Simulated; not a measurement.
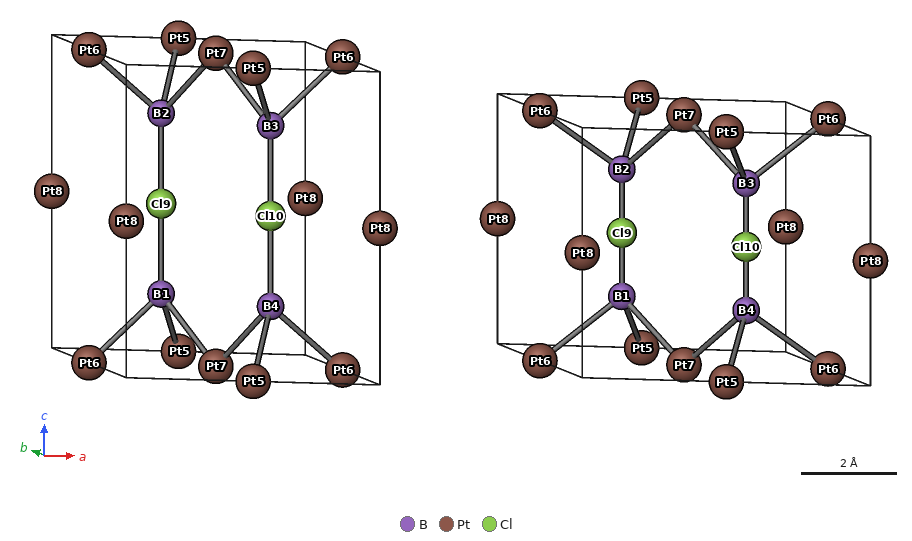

Two geometries of crystalline B₂Pt₂Cl (a generated structure, set up in P6/mmm) (coarse preliminary run), drawn at one scale. One is the start of a relaxation, the other its converged end. A ball-and-stick model of the cell of the calculation, seen slightly off an axis.

Level of theory: DFT PBE, scalar-relativistic, plane waves, PAW. Set-up: plane-wave cutoff 420 eV; k-point mesh 3 × 3 × 4; occupations gaussian; smearing width 0.1 eV; collinear spin; cell and atoms relaxed; force threshold 0.04 eV/Å; at most 70 steps.

Question: Which one is relaxed?

Answer: The left one is the relaxed one. The energy falls by 1650 meV per atom in 9 accepted moves (11 points after the start). The largest force component goes from 22 to 0.0054 eV/Å. The pressure goes from 27.42 to 0.00 GPa. At 2 points the geometry stayed and the basis and grid were re-selected for the new cell (energy shift of 17.2 meV per atom at most each time). The largest moves relative to the cell, 0.23 Å, are those of B1, B2, B3 and B4. B2 goes along +c. Pt and Cl stay in place. Cell: a = b 6.270 → 5.520 Å (−12.0 %), c 5.332 → 6.678 Å (+25.2 %). Volume −2.9 %. Some distances before and after: B1–Cl9 1.356 → 1.927 Å, B1–Pt5 2.234 → 2.129 Å. Bond angles that change, for instance: B1–Pt5–B4 108.2° → 96.9°, B1–Pt5–B2 71.8° → 83.1°, Pt5–B1–Pt6 89.1° → 80.8°. The space group stays P6/mmm (No. 191). The program noted that the starting moments weren't kept. The run took 3.6 min on 1 thread of Arm Neoverse V1, on a shared host, peak memory 0.55 GiB.
